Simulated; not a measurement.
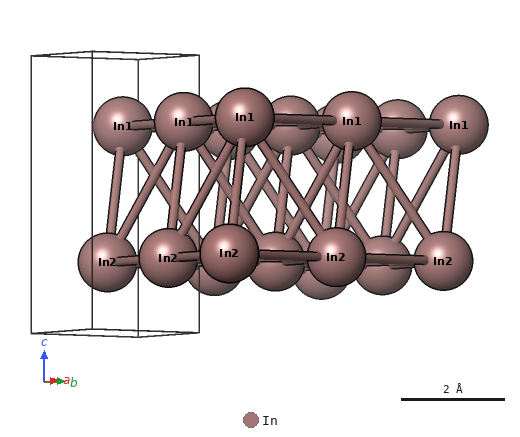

Solid In (built on the hcp type) (coarse preliminary run), before the relaxation. Style: ball-and-stick. Shown: the cell of the calculation, repeated 3 × 3 × 1 with one cell outlined, from a free direction.

The calculation used DFT PBE, scalar-relativistic, plane waves, PAW.

Input
```yaml
crystal:
  lattice:
    - [3.3318057898, 0.0, 0.0]
    - [-1.6659028949, 2.8854284544, 0.0]
    - [0.0, 0.0, 5.4419494566]
  atoms:
    - { symbol: In, position: [0.3333333333, 0.6666666667, 0.75] }
    - { symbol: In, position: [0.6666666667, 0.3333333333, 0.25] }
basis:
  ecutwfc: 420
  ecutrho_ratio: 4
kpoints:
  mp_grid: { grid: [8, 8, 4] }
hamiltonian:
  xc: pbe
scf:
  occupations: { method: gaussian, width: 0.05 }
output:
  forces: true
  stress: true
  eigenvalues: true
relax:
  f_tol: 0.03
  max_steps: 60
  cell: { stress_tol: 0.3 }
```

**Predict the outcome.**

The atoms keep their places relative to the cell (all moves are under 0.005 Å). The drawn cell changes as follows: a = b 3.332 → 3.289 Å (−1.3 %), c 5.442 → 5.978 Å (+9.8 %); the volume changes by +7.1 %. Near-neighbour distances that change, for instance: In1–In2 3.332 → 3.541 Å, In1–In1 3.332 → 3.289 Å. The space group stays P6_3/mmc (No. 194). Over 6 accepted moves (7 points after the start) the energy falls by 35.4 meV per atom. All forces vanish by symmetry, so only the cell relaxes. Pressure: 2.23 GPa at the start and 0.01 GPa at the end. At 1 point the geometry stayed and the basis and grid were re-selected for the new cell (energy shift of 0.4 meV per atom at most each time). The run took about 12 core-seconds on a shared host.

Step by step:

```csv
step,"E − E(0), meV/atom","pressure, GPa","volume, Å³/atom",note
0,0.00,2.23,26.159,
1,-10.06,0.27,27.561,
2,-10.71,-0.08,27.816,
3,-17.58,-0.62,28.195,
4,-33.76,-0.65,28.560,
5,-34.78,-0.24,28.236,
6,-35.00,0.00,28.008,
7,-35.37,0.01,28.008,"same geometry, new basis"
```

Final geometry:

```
CELL_PARAMETERS angstrom
3.28948 0.00000 0.00000
-1.64474 2.84877 0.00000
0.00000 0.00000 5.97763
ATOMIC_POSITIONS crystal
In 0.33333 0.66667 0.75000
In 0.66667 0.33333 0.25000
```

After the run, drawn alike:

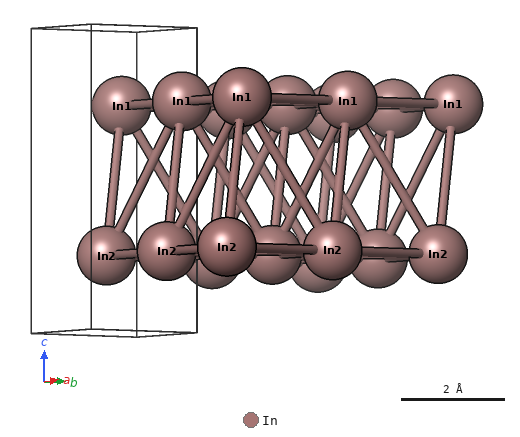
